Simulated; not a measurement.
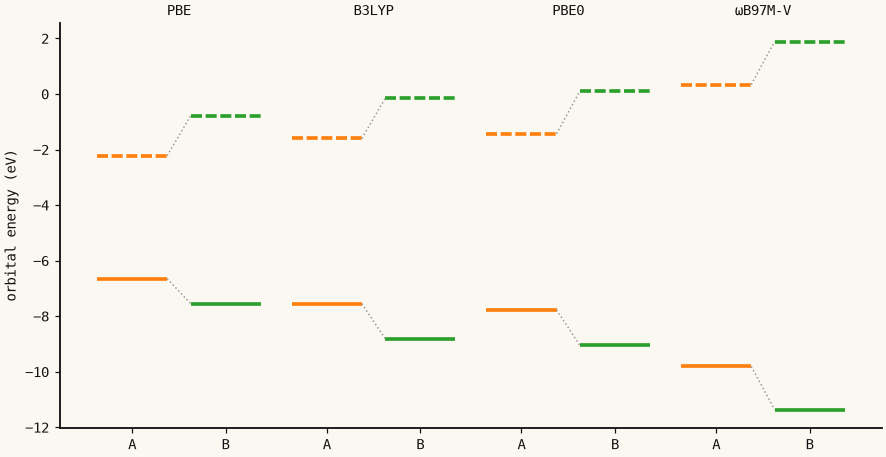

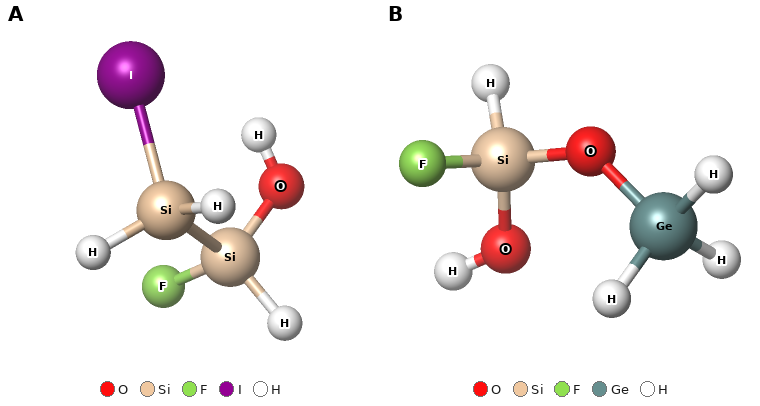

One change: A, Si₂H₄OIF (SMILES O[Si@H](F)[SiH2]I), becomes B, GeSiH₅O₂F (SMILES O[Si@@H](F)[O][GeH3]). SiH₂I (bound through Si) on Si is replaced by GeH₃O (bound through O). HOMO (solid) and LUMO (dashed) computed in def2-TZVPP at PBE0-D4/def2-TZVP geometries, both minima by their frequencies, gas phase. Empty levels above zero depend strongly on the basis.

### What does the change do to HOMO and LUMO?

PBE: the HOMO falls by 0.90 eV, the LUMO rises by 1.43 eV, and the separation goes from 4.42 to 6.75 eV. B3LYP: the HOMO falls by 1.27 eV, the LUMO rises by 1.45 eV, and the separation goes from 5.95 to 8.66 eV. PBE0: the HOMO falls by 1.28 eV, the LUMO rises by 1.53 eV, and the separation goes from 6.34 to 9.15 eV. ωB97M-V: the HOMO falls by 1.55 eV, the LUMO rises by 1.55 eV, and the separation goes from 10.15 to 13.25 eV.

### Do the functionals agree on the effect?

They agree on the direction for both levels; the HOMO shift lies between −1.55 and −0.90 eV and the LUMO shift between 1.43 and 1.55 eV, while the separations themselves differ by up to 6.5 eV between functionals.

Note: core potentials past krypton; spin-orbit coupling is left out, and with I it can shift these values; one conformer of each flexible molecule.
